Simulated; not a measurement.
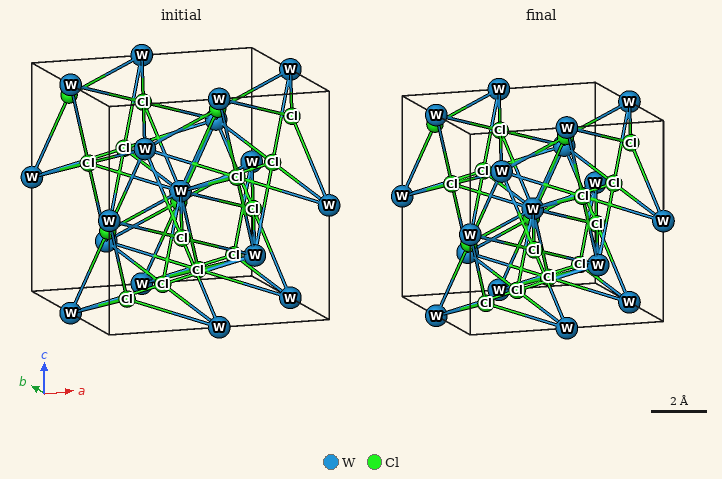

The structure of crystalline WCl2 (a generated structure, set up in Fd-3m) (coarse preliminary run) before (left) and after (right) a relaxation, at one scale.

Style: ball-and-stick. Shown: the conventional cell (4 times the calculation's cell), slightly off an axis. Lengths and directions refer to the drawn axes.

These are results of DFT PBE, scalar-relativistic, plane waves, PAW, not measurements. (plane-wave cutoff 420 eV; k-point mesh 4 × 4 × 4; occupations gaussian; smearing width 0.1 eV; collinear spin; cell and atoms relaxed; force threshold 0.04 eV/Å; at most 70 steps)

Question: What changed between the two?

Answer: The atoms keep their places relative to the cell (all moves are under 0.005 Å). The volume changes by −32.1 %, with a = b = c 8.615 → 7.572 Å (−12.1 %). Near-neighbour distances that change, for instance: Cl–W 3.572 → 3.139 Å, Cl–Cl 3.046 → 2.677 Å. The space group stays Fd-3m (No. 227). The energy falls by 1.499 eV per cell of the calculation in 5 accepted moves (6 points after the start). All forces vanish by symmetry, so only the cell relaxes. The pressure goes from −4.95 to −0.03 GPa. At 1 point the geometry stayed and the basis and grid were re-selected for the new cell (energy shift of 1.8 meV per cell of the calculation at most each time). The run may lie on a higher electronic state than the lowest, so the end point isn't shown to be the ground-state structure. Cost: 80 s on 1 thread of Intel(R) Xeon(R) 6975P-C (Granite Rapids), on a shared host, peak memory 0.64 GiB.
